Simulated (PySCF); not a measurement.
CH₅Si: property calculation

- system: CH₅Si, multiplicity 2, SMILES [CH2][SiH3]
- method: HF/aug-cc-pVDZ, UHF (PySCF 2.14.0)

The geometry comes from this level: PBE0-D4/def2-TZVP.

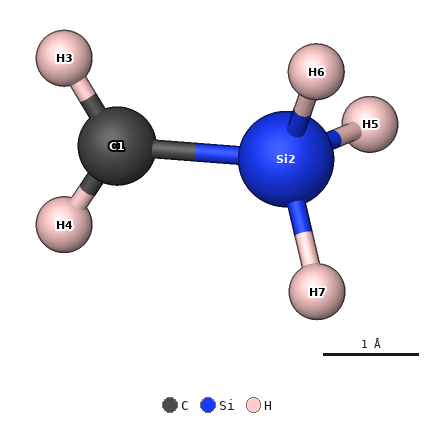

**Figure 1.** The input geometry (ball-and-stick view, seen at a tilt; atoms are numbered from 1 in the order of the input).

Input (run.py)
```python
from pyscf import gto

system = gto.M(
    atom='geometry.xyz',
    max_memory=1860,
    verbose=3,
    basis='aug-cc-pvdz',
    spin=1,
    charge=0,
)

mf = system.UHF()
mf.conv_tol = 1e-10
mf.kernel()
if not mf.converged:
    mf = mf.newton().run(mf.mo_coeff, mf.mo_occ)

etot = mf.e_tot
print('Final energy', etot)
dip = mf.dip_moment()
pop, q = mf.mulliken_pop()
quad = mf.quad_moment()
```

File geometry.xyz
```
7
CH5Si
C     -0.172600    -1.103000     0.047400
Si     0.132300     0.709800    -0.029000
H     -1.139000    -1.522200     0.308500
H      0.588300    -1.834800    -0.203800
H     -0.191200     1.256600    -1.379100
H     -0.719700     1.420100     0.961800
H      1.563100     1.005600     0.248500
```

Run as:
```bash
OMP_NUM_THREADS=1 python run.py
```

Log
```
WARN: HOMO -0.141521566031388 >= LUMO -0.141521566031388

converged SCF energy = -329.66454955818  <S^2> = 0.76131571  2S+1 = 2.0112839
Final energy -329.66454955817983
Dipole moment(X, Y, Z, Debye): -0.12038, -0.70449,  0.02003
 ** Mulliken pop       alpha | beta **
pop of  0 C 1s        1.00389 | 1.00277
pop of  0 C 2s        0.34850 | 0.31078
pop of  0 C 3s        0.27396 | 0.20683
pop of  0 C 4s        0.00395 | -0.00825
pop of  0 C 2px       0.37362 | 0.30438
pop of  0 C 2py       0.37768 | 0.34818
pop of  0 C 2pz       0.49755 | 0.02841
pop of  0 C 3px       0.14034 | 0.06273
pop of  0 C 3py       0.18471 | 0.12281
pop of  0 C 3pz       0.40851 | 0.00671
pop of  0 C 4px       0.00574 | -0.00698
pop of  0 C 4py       0.01266 | 0.00649
pop of  0 C 4pz       0.02609 | -0.00324
pop of  0 C 3dxy      0.00512 | 0.00515
pop of  0 C 3dyz      0.00118 | 0.00094
pop of  0 C 3dz^2    -0.00043 | 0.00341
pop of  0 C 3dxz      0.00021 | 0.00118
pop of  0 C 3dx2-y2    0.00357 | 0.00379
pop of  0 C 4dxy     -0.00852 | -0.01149
pop of  0 C 4dyz      0.00033 | -0.00075
pop of  0 C 4dz^2    -0.00054 | 0.00016
pop of  0 C 4dxz     -0.00130 | -0.00159
pop of  0 C 4dx2-y2   -0.00429 | -0.00696
pop of  1 Si 1s        1.00004 | 1.00004
pop of  1 Si 2s        1.00942 | 1.00944
pop of  1 Si 3s        0.34842 | 0.36771
pop of  1 Si 4s        0.03618 | 0.05352
pop of  1 Si 5s       -0.04935 | -0.04223
pop of  1 Si 2px       1.00066 | 1.00066
pop of  1 Si 2py       1.00084 | 1.00080
pop of  1 Si 2pz       1.00064 | 1.00063
pop of  1 Si 3px       0.23877 | 0.24383
pop of  1 Si 3py       0.23033 | 0.26857
pop of  1 Si 3pz       0.23499 | 0.24665
pop of  1 Si 4px       0.16757 | 0.18013
pop of  1 Si 4py       0.09716 | 0.13191
pop of  1 Si 4pz       0.12536 | 0.17577
pop of  1 Si 5px       0.00204 | 0.00375
pop of  1 Si 5py      -0.00200 | -0.00176
pop of  1 Si 5pz      -0.00094 | 0.00338
pop of  1 Si 3dxy      0.02153 | 0.01957
pop of  1 Si 3dyz      0.04869 | 0.01683
pop of  1 Si 3dz^2     0.03163 | 0.03112
pop of  1 Si 3dxz      0.01912 | 0.01922
pop of  1 Si 3dx2-y2    0.04368 | 0.04286
pop of  1 Si 4dxy     -0.01059 | -0.00767
pop of  1 Si 4dyz      0.00079 | 0.00282
pop of  1 Si 4dz^2     0.00819 | 0.00693
pop of  1 Si 4dxz      0.00683 | 0.00827
pop of  1 Si 4dx2-y2   -0.00449 | -0.00342
pop of  2 H 1s        0.35645 | 0.40083
pop of  2 H 2s        0.18983 | 0.23612
pop of  2 H 3s        0.00569 | 0.00864
pop of  2 H 2px       0.00965 | 0.00825
pop of  2 H 2py       0.00412 | 0.00410
pop of  2 H 2pz       0.00590 | 0.00065
pop of  2 H 3px      -0.00543 | -0.00283
pop of  2 H 3py      -0.00915 | -0.01120
pop of  2 H 3pz      -0.00149 | 0.00044
pop of  3 H 1s        0.35641 | 0.40084
pop of  3 H 2s        0.18961 | 0.23602
pop of  3 H 3s        0.00548 | 0.00850
pop of  3 H 2px       0.00704 | 0.00600
pop of  3 H 2py       0.00679 | 0.00636
pop of  3 H 2pz       0.00584 | 0.00064
pop of  3 H 3px      -0.00938 | -0.00616
pop of  3 H 3py      -0.00404 | -0.00707
pop of  3 H 3pz      -0.00283 | -0.00061
pop of  4 H 1s        0.37938 | 0.35165
pop of  4 H 2s        0.16872 | 0.14434
pop of  4 H 3s        0.00912 | 0.00712
pop of  4 H 2px       0.00058 | 0.00057
pop of  4 H 2py       0.00080 | 0.00120
pop of  4 H 2pz       0.00440 | 0.00439
pop of  4 H 3px      -0.00003 | 0.00021
pop of  4 H 3py       0.00515 | 0.00302
pop of  4 H 3pz       0.00480 | 0.00435
pop of  5 H 1s        0.36993 | 0.36331
pop of  5 H 2s        0.14376 | 0.14163
pop of  5 H 3s        0.00191 | 0.00109
pop of  5 H 2px       0.00196 | 0.00200
pop of  5 H 2py       0.00146 | 0.00157
pop of  5 H 2pz       0.00254 | 0.00252
pop of  5 H 3px       0.00147 | 0.00156
pop of  5 H 3py       0.00498 | 0.00400
pop of  5 H 3pz       0.00175 | 0.00155
pop of  6 H 1s        0.36961 | 0.36367
pop of  6 H 2s        0.14341 | 0.14193
pop of  6 H 3s        0.00166 | 0.00089
pop of  6 H 2px       0.00496 | 0.00497
pop of  6 H 2py       0.00050 | 0.00059
pop of  6 H 2pz       0.00051 | 0.00053
pop of  6 H 3px       0.00713 | 0.00685
pop of  6 H 3py       0.00061 | -0.00017
pop of  6 H 3pz       0.00041 | 0.00042
In total            13.00000 | 12.00000
 ** Mulliken atomic charges   ( Nelec_alpha | Nelec_beta ) **
charge of  0C =     -0.02797  (     3.65253      2.37544 )
charge of  1Si =      0.61515  (     6.60551      6.77934 )
charge of  2H =     -0.20056  (     0.55556      0.64500 )
charge of  3H =     -0.19942  (     0.55492      0.64450 )
charge of  4H =     -0.08974  (     0.57291      0.51683 )
charge of  5H =     -0.04898  (     0.52977      0.51921 )
charge of  6H =     -0.04849  (     0.52881      0.51968 )
Traceless quadrupole moment (Debye*A):
```

Summary

| quantity | value |
| --- | --- |
| outcome | converged |
| total energy | −329.664550 hartree |
| basis functions | 95 |
| ⟨S²⟩ | 0.761 |
| dipole moment | 0.71 D |
| hardware | 1 thread of Arm Neoverse V2, 24 GiB of memory available, shared host |
| wall time | 2.4 s |
| peak memory | 0.2 GiB |
